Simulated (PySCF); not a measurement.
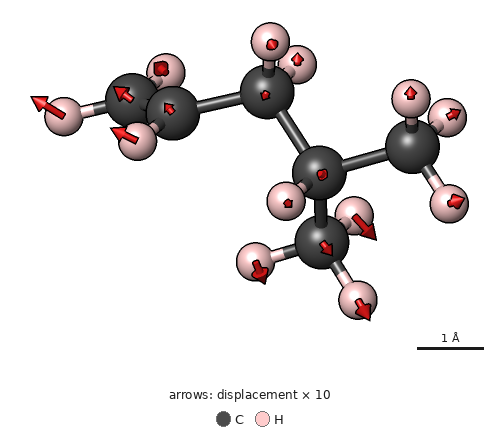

A relaxation of C₆H₁₂. The starting structure is drawn; red arrows show the displacements, magnified 10 times. The two geometries are superimposed by the best rigid fit.

A ball-and-stick model, seen at a tilt.

The start comes from GFN2-xTB.

The calculation used PBE0-D3(BJ)/def2-SVP geometry optimisation, gas phase (PySCF). 

Which element moves most?

Answer. Hydrogen: up to 0.062 Å, against 0.039 Å for carbon.

What happened in the run?

Answer. The energy falls by 5.85 kJ/mol in 4 geometry steps. The largest force component goes from 0.74 to 0.0094 eV/Å. The largest move after the best rigid fit is that of an H atom, 0.062 Å. Largest moves by element: H 0.062 Å, C 0.039 Å. Among the contacts that change: C–H 1.078 → 1.095 Å, C–C 1.319 → 1.334 Å, C–H 1.092 → 1.104 Å.

Run time: the PBE0-D3(BJ)/def2-SVP geometry optimisation behind this (18 atoms in its input) took 1.9 min on one thread (processor not recorded).
